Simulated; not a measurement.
# Interface layers in Ag/MgO/Ti

What does a monolayer at the interface do to tunnelling in Ag/MgO/Ti? The lower electrode is Ag fcc(111), the upper one Ti hcp(0001); the barrier is MgO rock salt(111) (O and Mg faces). In the first transport cell, after relaxation, the nearest pair of electrode and barrier is Ag–O at 2.09 Å, along the normal, at the lower face and Ti–Mg at 3.23 Å, at a slant, at the upper one. Added layers are forced onto the same net, whatever their own spacing. All share a net of side 2.97 Å, which strains the lower electrode by +1.2 %, the upper one by +1.4 % and the barrier by -1.2 %, against typed lattice constants near PBE's. The first steps treat the bulk electrodes alone.

Program: an electronic-structure code. Level of theory: PBE DFT, plane waves, PAW files, in the first sound run; inputs show where later runs differ. Results are calculated unless marked as measured.

## (1) Set-up

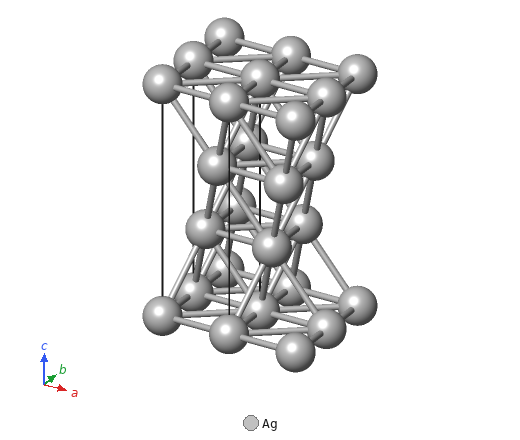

The starting structure, seen slightly off an axis (silver light grey). 2×2×1 cells are drawn. Some periodic images of atoms are drawn too.

Coordinates:

```cif
data_structure
_symmetry_space_group_name_H-M 'P 1'
_symmetry_Int_Tables_number 1
_cell_length_a 2.9700
_cell_length_b 2.9700
_cell_length_c 7.1271
_cell_angle_alpha 90.000
_cell_angle_beta 90.000
_cell_angle_gamma 120.000
_cell_volume 54.45
loop_
_atom_site_label
_atom_site_type_symbol
_atom_site_fract_x
_atom_site_fract_y
_atom_site_fract_z
_atom_site_occupancy
Ag1 Ag 0.00000 0.00000 0.00000 1
Ag2 Ag 0.33333 0.66667 0.33333 1
Ag3 Ag 0.66667 0.33333 0.66667 1
```

## (2) Layer spacing of the electrode, 3 atoms, electrode Ag fcc(111)

The electrode is held to the junction's net and relaxed along the normal; its spacing is used for the ideal lead layers.

input.yaml

```yaml
crystal:
  lattice:
    - [2.97, 0.0, 0.0]
    - [-1.485, 2.5720954492, 0.0]
    - [0.0, 0.0, 7.1271292722]
  atoms:
    - { symbol: Ag, position: [0.0, 0.0, 0.0] }
    - { symbol: Ag, position: [0.3333333333, 0.6666666667, 0.3333333333] }
    - { symbol: Ag, position: [0.6666666667, 0.3333333333, 0.6666666667] }
kpoints:
  mp_grid: { grid: [18, 18, 4] }
scf:
  occupations: { method: fermi_dirac, width: 0.1 }
  max_iter: 150
hamiltonian:
  xc: pbe
relax:
  f_tol: 0.01
  max_steps: 40
  cell: { fix: [a, b, angles] }
```

Command:

```bash
$ dft run input.yaml --threads 4 --pin off --max-ram 12288MiB --backend cpu --events-out ev --progress --plain --runs-dir out
```

Numbers of over 12 decimals in the logs are rounded to 6 here.

Log:

```text
Engine: dft, aarch64-unknown-linux-gnu
Pseudopotentials: kind: paw
Pseudopotential: Ag, paw, valence charge 19, recommended cutoff 420 eV (normal), Ag.paw
Functional definition: PBE
  parameter kappa = 0.804
  parameter beta = 0.066725
  exchange = pbe_x(kappa = kappa, mu = beta*pi^2/3)
  correlation = pbe_c(beta = beta)
Crystal: 3 atoms, lattice volume = 54.445 Å³
Basis set: ecut = 420 eV, 1043 PW (Γ), exchange–correlation on 40×40×96 points (8 copies of the dense FFT grid, shifted against one another)
Bands: 35, of which v1, the nominal top of the filled ones, is band 29 counted from 1 (28 counted from 0)
Symmetry: 36 space group operations
Space group: R-3m (ITA 166), of the structure as read, at distance tolerance 3.8e-5 Å
k-points: 138 of 1296
Non-local potential: Ag, projectors of the file, l = 0: 3, l = 1: 2, l = 2: 2, l = 3: 1
PAW form: soft (Blöchl's): semilocal exchange-correlation on the pseudo side does not see the compensation charge
PAW one-centre angular grid: Ag, 590 points (default); XC on 64 Gauss nodes
Initial density: superposition of atomic densities (neutral atoms: chi_scale 0, normalization atom), corrected by the library's trained network
Initial wavefunctions: pseudopotential atomic-orbital guess
Functional: x = pbe(κ = 0.804, μ = 0.219515), c = pbe(β = 0.066725)
SCF iter   1: F=—  HF=-22771.665425 eV  |F-HF|=—  |Δ(HF+E_count)|=         —  Δρ=7.91e-4  dr2=7.83e-5  ethr=1.77e-3  ⟨swp⟩=5.5  Hψ=16291  notcnv=0  defer=37
preconditioner: auto → Kerker (q_TF=auto, 2.749 Å⁻¹)  [metal: Δε(μ)=0.009 eV  Ē_g=11.219 eV  σ=0.100 eV  W_gap=0.02  n_scr=24 (ndim 8)  ℏωp=28.9 eV  f_vac=0.000  D(μ)=0.86/eV (n_scr^D=2)]
SCF iter   2: F=—  HF=-22771.666486 eV  |F-HF|=—  |Δ(HF+E_count)|=   1.06e-3  Δρ=4.21e-4  dr2=1.51e-5  ethr=1.37e-7  ⟨swp⟩=3.0  Hψ=11920  notcnv=0  defer=45
SCF iter   3: F=—  HF=-22771.666588 eV  |F-HF|=—  |Δ(HF+E_count)|=   1.02e-4  Δρ=1.07e-4  dr2=1.20e-6  ethr=2.64e-8  ⟨swp⟩=2.0  Hψ=6982  notcnv=0  defer=45
iter 4 did not close the SCF: its close was put off for the readings that it lacked (scf_convergence_deferred on its scf_iter line)
SCF iter   4: F=-22771.666595 eV  HF=-22771.666595 eV  |F-HF|=4.62e-8  |Δ(HF+E_count)|=   7.41e-6  Δρ=1.16e-5  dr2=2.21e-8  ethr=2.10e-9  ⟨swp⟩=2.0  Hψ=6996  notcnv=0  defer=45
iter 5 did not close the SCF: its close was put off for the readings that it lacked (scf_convergence_deferred on its scf_iter line)
SCF iter   5: F=-22771.666595 eV  HF=-22771.666595 eV  |F-HF|=1.71e-10  |Δ(HF+E_count)|=   5.22e-8  Δρ=1.51e-6  dr2=8.51e-10  ethr=3.87e-11  ⟨swp⟩=2.0  Hψ=6962  notcnv=0  defer=45
SCF iter   6: F=-22771.666595 eV  HF=-22771.666595 eV  |F-HF|=2.18e-11  |Δ(HF+E_count)|=  4.07e-10  Δρ=3.23e-7  dr2=3.04e-11  ethr=1.49e-12  ⟨swp⟩=1.0  Hψ=12235  notcnv=0
SCF 1 converged in 6 iterations: F = -22771.666595 eV  dr2 = 3.04e-11
  greatest PAW one-centre occupation: 1.000 electrons in one spin orbital (limit 2), on the Ag atom at site 2 (counted from 0), in its partial waves of l = 0
relax step   1: F+E_penalty+E_count = -22771.66659528 eV  Δ(F+E_penalty+E_count) = +0.000e0 eV  max|allowed force component| = 1.617e-27 eV/Å  Δτ_max = 0.0000 Å  P = -1.414 GPa  Ω = 54.445 Å³  fix = [a, b, alpha, beta, gamma]  reactions: a -1.895, b -1.895 GPa  (6 SCF iters, dr2 threshold 1.00e-7 eV, accepted)
Crystal: 3 atoms, lattice volume = 54.228 Å³
Initial density: handed on by an earlier stage of this run
Initial wavefunctions: those handed on with the density
iter 1 solved again at ethr=1.90e-7 eV; its pass at ethr=3.10e-3 eV (dr2=1.08e-4 eV) is discarded
SCF iter   1: F=—  HF=-22771.666964 eV  |F-HF|=—  |Δ(HF+E_count)|=         —  Δρ=4.03e-4  dr2=9.36e-5  ethr=1.90e-7  ⟨swp⟩=2.1  Hψ=20685  notcnv=0
preconditioner: auto → Kerker (q_TF=auto, 2.751 Å⁻¹)  [metal: Δε(μ)=0.002 eV  Ē_g=11.250 eV  σ=0.100 eV  W_gap=0.01  n_scr=24 (ndim 8)  ℏωp=29.0 eV  f_vac=0.000  D(μ)=0.85/eV (n_scr^D=2)]
SCF iter   2: F=—  HF=-22771.666906 eV  |F-HF|=—  |Δ(HF+E_count)|=   5.81e-5  Δρ=1.64e-4  dr2=1.25e-5  ethr=1.64e-7  ⟨swp⟩=2.3  Hψ=7111  notcnv=0
SCF iter   3: F=—  HF=-22771.666903 eV  |F-HF|=—  |Δ(HF+E_count)|=   2.62e-6  Δρ=6.85e-5  dr2=1.85e-6  ethr=2.19e-8  ⟨swp⟩=1.5  Hψ=5219  notcnv=0
SCF iter   4: F=-22771.666904 eV  HF=-22771.666904 eV  |F-HF|=2.75e-9  |Δ(HF+E_count)|=   6.08e-8  Δρ=1.51e-5  dr2=6.40e-8  ethr=5.26e-10  ⟨swp⟩=4.0  Hψ=15473  notcnv=0
SCF 2 converged in 4 iterations: F = -22771.666904 eV  dr2 = 6.40e-8
relax step   2: F+E_penalty+E_count = -22771.66690354 eV  Δ(F+E_penalty+E_count) = -3.083e-4 eV  max|allowed force component| = 5.962e-27 eV/Å  Δτ_max = 0.0000 Å  P = -1.063 GPa  Ω = 54.228 Å³  energy of the carried Pulay correction = +8.576e-5 eV  fix = [a, b, alpha, beta, gamma]  reactions: a -1.658, b -1.658 GPa  (4 SCF iters, dr2 threshold 3.00e-7 eV, accepted)
Crystal: 3 atoms, lattice volume = 54.276 Å³
iter 1 solved again at ethr=9.11e-9 eV; its pass at ethr=3.10e-3 eV (dr2=5.19e-6 eV) is discarded
SCF iter   1: F=—  HF=-22771.666942 eV  |F-HF|=—  |Δ(HF+E_count)|=         —  Δρ=9.59e-5  dr2=4.96e-6  ethr=9.11e-9  ⟨swp⟩=2.1  Hψ=20327  notcnv=0
preconditioner: auto → Kerker (q_TF=auto, 2.751 Å⁻¹)  [metal: Δε(μ)=0.004 eV  Ē_g=11.252 eV  σ=0.100 eV  W_gap=0.01  n_scr=24 (ndim 8)  ℏωp=29.0 eV  f_vac=0.000  D(μ)=0.86/eV (n_scr^D=2)]
SCF iter   2: F=—  HF=-22771.666903 eV  |F-HF|=—  |Δ(HF+E_count)|=   3.85e-5  Δρ=3.44e-5  dr2=5.32e-7  ethr=8.71e-9  ⟨swp⟩=2.3  Hψ=7274  notcnv=0
SCF iter   3: F=—  HF=-22771.666903 eV  |F-HF|=—  |Δ(HF+E_count)|=   1.37e-7  Δρ=1.41e-5  dr2=7.04e-8  ethr=9.33e-10  ⟨swp⟩=2.1  Hψ=6126  notcnv=0
SCF iter   4: F=-22771.666903 eV  HF=-22771.666903 eV  |F-HF|=3.27e-10  |Δ(HF+E_count)|=   1.29e-9  Δρ=3.12e-6  dr2=2.41e-9  ethr=6.97e-11  ⟨swp⟩=3.8  Hψ=14155  notcnv=0
SCF 3 converged in 4 iterations: F = -22771.666903 eV  dr2 = 2.41e-9
relax step   3: F+E_penalty+E_count = -22771.66690308 eV  Δ(F+E_penalty+E_count) = +4.534e-7 eV  max|allowed force component| = 3.779e-28 eV/Å  Δτ_max = 0.0000 Å  P = -1.141 GPa  Ω = 54.276 Å³  energy of the carried Pulay correction = +6.700e-5 eV  fix = [a, b, alpha, beta, gamma]  reactions: a -1.710, b -1.710 GPa  (4 SCF iters, dr2 threshold 3.97e-8 eV, accepted)
Initial wavefunctions: pseudopotential atomic-orbital guess (no wavefunctions were taken with the density)
iter 1 solved again at ethr=7.03e-10 eV; its pass at ethr=3.10e-3 eV (dr2=4.00e-7 eV) is discarded
SCF iter   1: F=—  HF=-22771.666867 eV  |F-HF|=—  |Δ(HF+E_count)|=         —  Δρ=1.09e-5  dr2=1.01e-8  ethr=7.03e-10  ⟨swp⟩=4.0  Hψ=32603  notcnv=0
preconditioner: auto → Kerker (q_TF=auto, 2.751 Å⁻¹)  [metal: Δε(μ)=0.003 eV  Ē_g=11.251 eV  σ=0.100 eV  W_gap=0.01  n_scr=24 (ndim 8)  ℏωp=29.0 eV  f_vac=0.000  D(μ)=0.86/eV (n_scr^D=2)]
SCF iter   2: F=—  HF=-22771.666830 eV  |F-HF|=—  |Δ(HF+E_count)|=   3.74e-5  Δρ=6.09e-6  dr2=3.55e-9  ethr=1.78e-11  ⟨swp⟩=2.1  Hψ=8269  notcnv=0
SCF iter   3: F=—  HF=-22771.666830 eV  |F-HF|=—  |Δ(HF+E_count)|=   4.13e-9  Δρ=1.01e-6  dr2=2.02e-10  ethr=6.23e-12  ⟨swp⟩=2.1  Hψ=7183  notcnv=0
SCF iter   4: F=-22771.666830 eV  HF=-22771.666830 eV  |F-HF|=3.64e-12  |Δ(HF+E_count)|=  8.00e-11  Δρ=2.31e-7  dr2=1.97e-11  ethr=1.00e-12  ⟨swp⟩=5.0  Hψ=19549  notcnv=0
SCF 4 converged in 4 iterations: F = -22771.666830 eV  dr2 = 1.97e-11
relax step   4: F+E_penalty+E_count = -22771.66682954 eV  Δ(F+E_penalty+E_count) = +7.355e-5 eV  max|allowed force component| = 7.538e-29 eV/Å  Δτ_max = 0.0000 Å  P = -1.140 GPa  Ω = 54.276 Å³  fix = [a, b, alpha, beta, gamma]  reactions: a -1.710, b -1.710 GPa  stress off target by 1.38e-4 GPa on what of the cell is left free  SCF on the basis re-selected at this cell (its energy is not comparable with the rows above)  (4 SCF iters)
basis re-selected at this cell: Δ(F+E_penalty+E_count) = +7.355e-5 eV, ΔP = +0.001 GPa vs the last step (what re-selecting the basis moved, of the pressure what is left beyond the Pulay correction that the steps carried, after the strain that the cell walked since its last selection, with what the two solves' SCF thresholds leave and, on support functions, any second-order correction that the steps lacked; it is no m [...]
SCF converged after 4 iterations
Free energy (F): -22771.666830 eV
Harris-Foulkes:  -22771.666830 eV  (|F-HF|=3.64e-12)
Internal energy: -22771.639032 eV  (E = F + TS)
E sigma→0 (E₀):  -22771.652931 eV
Entropy (-TS):   -0.027798 eV (-9.266 meV/atom)
Fermi energy:    16.069186 eV
--- Per-component energies (eV) ---
  E_band       = -767.191963
  E_kinetic    = 1580.472950
  E_local      = -6858.811924  (includes V_loc(G=0)·N_el)
  E_nonlocal   = 240.287344
  E_hartree    = 3104.652742
  E_xc         = -553.855515
  E_vxc        = -703.652980  (∫ρ·V_xc dr)
  E_paw        = -11706.179516  (= ΣΔE_a)
  E_vpaw       = -1234.793436  (= ΣTr[D̂ρ^β])
  E_aug_tail   = 0.000963  (compensation charges beyond the density's cutoff)
  E_ewald      = -8578.206076
  E_smearing   = -0.027798  (= −TS)
  E_closure    = -0.000000  (closes the sum)
  Σ components = -22771.666830   (vs F -22771.666830, Δ=0.00e0)
--- Forces (eV/Å), atoms counted from 1 ---
  atom   1  Ag    -0.00000000     0.00000000     0.00000000
  atom   2  Ag     0.00000000     0.00000000     0.00000000
  atom   3  Ag    -0.00000000    -0.00000000     0.00000000
  max |Σ_I F_I| component: 6.73e-29 eV/Å
--- Stress (GPa, compression-positive) ---
       -1.709643       0.000000       0.000000
        0.000000      -1.709643       0.000000
        0.000000       0.000000      -0.000138
  P = ⅓ Tr σ = -1.1398 GPa (-11.398 kbar)
--- Relaxed structure (3 steps of the walk, 3 accepted, 1 SCFs on fresh bases) ---
  F+E_penalty+E_count = -22771.66682954 eV   max|allowed force component| = 7.538e-29 eV/Å   (the final SCF, on the basis selected at the relaxed cell)
  cell:  # Å, volume = 54.2755 Å³
    - [2.970000, 0, 0]
    - [-1.485000, 2.572095, 0]
    - [0, 0, 7.104940]
  atoms:
    - { symbol: Ag, position: [0, 0, 0] }
    - { symbol: Ag, position: [0.333333, 0.666667, 0.333333] }
    - { symbol: Ag, position: [0.666667, 0.333333, 0.666667] }
```

It took 9.2 s on 4 threads of Arm Neoverse V1, shared host; peak memory 0.48 GiB; 34 s of CPU time.

Step by step:

| step | energy less that of the first step (eV) | largest force component (eV/Å) | pressure (GPa) | volume (Å³) |
| --- | --- | --- | --- | --- |
| 1 | 0.0000 | 0.0000 | -1.41 | 54.45 |
| 2 | -0.0003 | 0.0000 | -1.06 | 54.23 |
| 3 | -0.0003 | 0.0000 | -1.14 | 54.28 |
| 4* | -0.0002 | 0.0000 | -1.14 | 54.28 |

Relaxation steps marked * repeat the geometry before them on a plane-wave basis chosen anew for their cell, so energy and pressure can jump there.

Forces are held to the 36 operations that the run works with; a distortion that breaks them can't arise in this run.

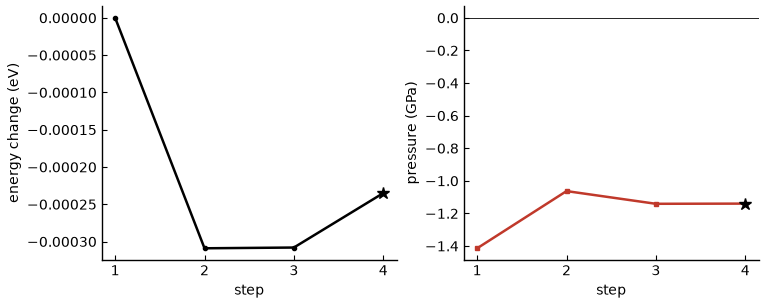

Energy and pressure along the relaxation. Stars mark steps on a basis chosen anew.

| conventional cell, symmetrised | before | after | change |
| --- | --- | --- | --- |
| a (Å) | 2.970 | 2.970 | -0.0 % |
| b (Å) | 2.970 | 2.970 | -0.0 % |
| c (Å) | 7.127 | 7.105 | -0.3 % |
| volume (Å³/atom) | 18.15 | 18.09 | -0.3 % |

Final coordinates:

```xyz
3
Lattice="2.9700 0.0000 0.0000 -1.4850 2.5721 0.0000 0.0000 0.0000 7.1049" Properties=species:S:1:pos:R:3 pbc="T T T"
Ag    0.0000    0.0000    0.0000
Ag    0.0000    1.7147    2.3683
Ag    1.4850    0.8574    4.7366
```

This step gave:

| Property | Result |
| --- | --- |
| free energy | -22771.6668 eV |
| Fermi energy | 16.07 eV |
| pressure | -1.140 GPa |

## (3) Layer spacing of the electrode, 2 atoms, electrode Ti hcp(0001)

System of this step: Ti. Symmetry: P6_3/mmc, No. 194, hexagonal system. The conventional cell has a = 2.970 Å, b = 2.970 Å, c = 4.606 Å, α = 90.00°, β = 90.00°, γ = 120.00°. Nearest to Ti lie 12 Ti at 2.87 to 2.97 Å.

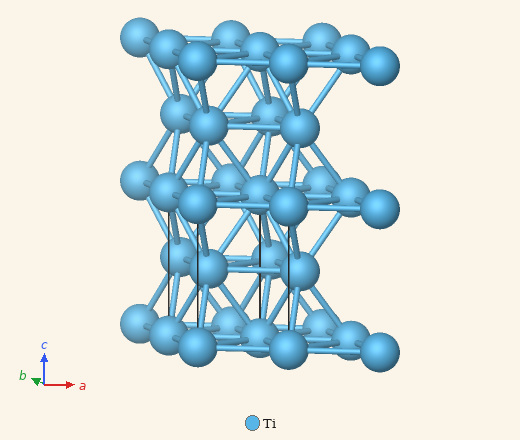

The cell of this step (titanium blue). 2×2×2 cells are drawn. Some periodic images of atoms are drawn too.

The electrode is held to the junction's net and relaxed along the normal; its spacing is used for the ideal lead layers.

input.yaml, the sections that differ from step 2:

```yaml
crystal:
  lattice:
    - [2.97, 0.0, 0.0]
    - [-1.485, 2.5720954492, 0.0]
    - [0.0, 0.0, 4.6055631399]
  atoms:
    - { symbol: Ti, position: [0.0, 0.0, 0.0] }
    - { symbol: Ti, position: [0.3333333333, 0.6666666667, 0.5] }
kpoints:
  mp_grid: { grid: [18, 18, 7] }
# scf, hamiltonian, relax: as in step 2
```

Log:

```text
[...]
Crystal: 2 atoms, lattice volume = 35.182 Å³
Basis set: ecut = 420 eV, 687 PW (Γ), exchange–correlation on 40×40×64 points (8 copies of the dense FFT grid, shifted against one another)
Bands: 16, of which v1, the nominal top of the filled ones, is band 12 counted from 1 (11 counted from 0)
Symmetry: 24 space group operations
[...]
k-points: 148 of 2268
[...]
SCF iter   1: F=—  HF=-4999.365917 eV  |F-HF|=—  |Δ(HF+E_count)|=         —  Δρ=4.53e-3  dr2=3.60e-3  ethr=1.77e-3  ⟨swp⟩=4.4  Hψ=22027  notcnv=0
automatic band count: the SCF goes on with 20 bands, as 16 were too few: the levels above may hold too much charge
[...]
SCF iter   2: F=—  HF=-4999.365032 eV  |F-HF|=—  |Δ(HF+E_count)|=   8.85e-4  Δρ=2.35e-3  dr2=1.17e-3  ethr=1.50e-5  ⟨swp⟩=1.0  Hψ=4144  notcnv=0
[...]
SCF iter   6: F=-4999.365110 eV  HF=-4999.365110 eV  |F-HF|=2.73e-12  |Δ(HF+E_count)|=   7.94e-9  Δρ=4.37e-7  dr2=3.96e-11  ethr=3.45e-11  ⟨swp⟩=2.0  Hψ=8377  notcnv=0
SCF 1 converged in 6 iterations: F = -4999.365110 eV  dr2 = 3.96e-11
[...]
relax step   1: F+E_penalty+E_count = -4999.36511009 eV  Δ(F+E_penalty+E_count) = +0.000e0 eV  max|allowed force component| = 2.961e-16 eV/Å  Δτ_max = 0.0000 Å  P = -1.053 GPa  Ω = 35.182 Å³  fix = [a, b, alpha, beta, gamma]  reactions: a -1.786, b -1.786 GPa  (6 SCF iters, dr2 threshold 1.00e-7 eV, accepted)
Crystal: 2 atoms, lattice volume = 35.292 Å³
Bands: 20, of which v1, the nominal top of the filled ones, is band 12 counted from 1 (11 counted from 0)
[...]
SCF iter   6: F=-4999.365187 eV  HF=-4999.365187 eV  |F-HF|=9.09e-13  |Δ(HF+E_count)|=  9.09e-13  Δρ=2.12e-8  dr2=5.11e-14  ethr=1.00e-12  ⟨swp⟩=1.0  Hψ=6512  notcnv=0
SCF 2 converged in 6 iterations: F = -4999.365187 eV  dr2 = 5.11e-14
relax step   2: F+E_penalty+E_count = -4999.36518672 eV  Δ(F+E_penalty+E_count) = -7.663e-5 eV  max|allowed force component| = 2.776e-16 eV/Å  Δτ_max = 0.0000 Å  P = -1.393 GPa  Ω = 35.292 Å³  energy of the carried Pulay correction = -9.860e-6 eV  fix = [a, b, alpha, beta, gamma]  reactions: a -2.010, b -2.010 GPa  (6 SCF iters, dr2 threshold 2.00e-7 eV, accepted)
Crystal: 2 atoms, lattice volume = 35.262 Å³
[...]
SCF iter   6: F=-4999.365205 eV  HF=-4999.365205 eV  |F-HF|=1.82e-12  |Δ(HF+E_count)|=    0.00e0  Δρ=1.90e-9  dr2=6.45e-16  ethr=1.00e-12  ⟨swp⟩=1.0  Hψ=6512  notcnv=0
SCF 3 converged in 6 iterations: F = -4999.365205 eV  dr2 = 6.45e-16
relax step   3: F+E_penalty+E_count = -4999.36520457 eV  Δ(F+E_penalty+E_count) = -1.785e-5 eV  max|allowed force component| = 1.480e-16 eV/Å  Δτ_max = 0.0000 Å  P = -1.299 GPa  Ω = 35.262 Å³  energy of the carried Pulay correction = -7.128e-6 eV  fix = [a, b, alpha, beta, gamma]  reactions: a -1.948, b -1.948 GPa  (6 SCF iters, dr2 threshold 6.24e-8 eV, accepted)
[...]
SCF iter   8: F=-4999.365210 eV  HF=-4999.365210 eV  |F-HF|=1.82e-12  |Δ(HF+E_count)|=    0.00e0  Δρ=2.90e-10  dr2=1.65e-17  ethr=1.00e-12  ⟨swp⟩=1.7  Hψ=6682  notcnv=0
SCF 4 converged in 8 iterations: F = -4999.365210 eV  dr2 = 1.65e-17
relax step   4: F+E_penalty+E_count = -4999.36521045 eV  Δ(F+E_penalty+E_count) = -5.886e-6 eV  max|allowed force component| = 1.018e-16 eV/Å  Δτ_max = 0.0000 Å  P = -1.299 GPa  Ω = 35.262 Å³  fix = [a, b, alpha, beta, gamma]  reactions: a -1.948, b -1.948 GPa  stress off target by 1.17e-3 GPa on what of the cell is left free  SCF on the basis re-selected at this cell (its energy is not comparable with the rows above)  (8 SCF iters)
basis re-selected at this cell: Δ(F+E_penalty+E_count) = -5.886e-6 eV, ΔP = -0.000 GPa vs the last step (what re-selecting the basis moved, of the pressure what is left beyond the Pulay correction that the steps carried, after the strain that the cell walked since its last selection, with what the two solves' SCF thresholds leave and, on support functions, any second-order correction that the steps lacked; it is no m [...]
SCF converged after 8 iterations
Free energy (F): -4999.365210 eV
[...]
Internal energy: -4999.287643 eV  (E = F + TS)
E sigma→0 (E₀):  -4999.326427 eV
Entropy (-TS):   -0.077567 eV (-38.784 meV/atom)
Fermi energy:    13.131719 eV
[...]
--- Stress (GPa, compression-positive) ---
       -1.948275       0.000000       0.000000
        0.000000      -1.948275       0.000000
        0.000000       0.000000      -0.001167
  P = ⅓ Tr σ = -1.2992 GPa (-12.992 kbar)
--- Relaxed structure (3 steps of the walk, 3 accepted, 1 SCFs on fresh bases) ---
[...]
cell:  # Å, volume = 35.2618 Å³
    - [2.970000, 0, 0.0]
    - [-1.485000, 2.572095, 0.0]
    - [0.0, 0.0, 4.615955]
  atoms:
    - { symbol: Ti, position: [9.251858539620026e-18, -5.0885221963063406e-17, 0.0] }
    - { symbol: Ti, position: [0.333333, 0.666667, 0.500000] }
```

It took 5.3 s on 4 threads; peak memory 0.4 GiB.

The steps of the relaxation:

| step | energy less that of the first step (eV) | largest force component (eV/Å) | pressure (GPa) | volume (Å³) |
| --- | --- | --- | --- | --- |
| 1 | 0.0000 | 0.0000 | -1.05 | 35.18 |
| 2 | -0.0001 | 0.0000 | -1.39 | 35.29 |
| 3 | -0.0001 | 0.0000 | -1.30 | 35.26 |
| 4* | -0.0001 | 0.0000 | -1.30 | 35.26 |

Relaxation steps marked * repeat the geometry before them on a plane-wave basis chosen anew for their cell, so energy and pressure can jump there.

The run keeps the 24 symmetry operations that it works with, so distortions that break them were not tested.

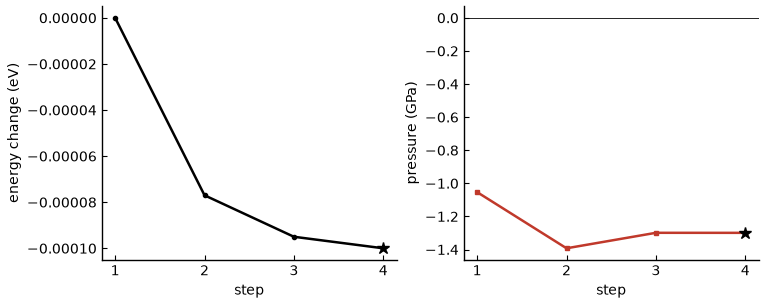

Energy and pressure along the relaxation. Stars mark steps on a basis chosen anew.

| conventional cell, symmetrised | before | after | change |
| --- | --- | --- | --- |
| a (Å) | 2.970 | 2.970 | -0.0 % |
| b (Å) | 2.970 | 2.970 | -0.0 % |
| c (Å) | 4.606 | 4.616 | +0.2 % |
| volume (Å³/atom) | 17.59 | 17.63 | +0.2 % |

Final coordinates:

```xyz
2
Lattice="2.9700 0.0000 0.0000 -1.4850 2.5721 0.0000 0.0000 0.0000 4.6160" Properties=species:S:1:pos:R:3 pbc="T T T"
Ti    0.0000    0.0000    0.0000
Ti    0.0000    1.7147    2.3080
```

Numbers from this step:

```
free energy  : -4999.3652 eV
Fermi energy : 13.13 eV
pressure     : -1.299 GPa
```

The cell grew by 0.2 % in volume.

[end of part 1 of 7]

[Logs are printed without paths, hosts, clocks, repeated set-up lines and the standing remarks that a program may print on its own settings, such as how far it seeks lower states.]

[Hosts, paths, dates, database ids (printed as entryN), source tags and the programs' standing remarks are cut or masked in the printed files.]
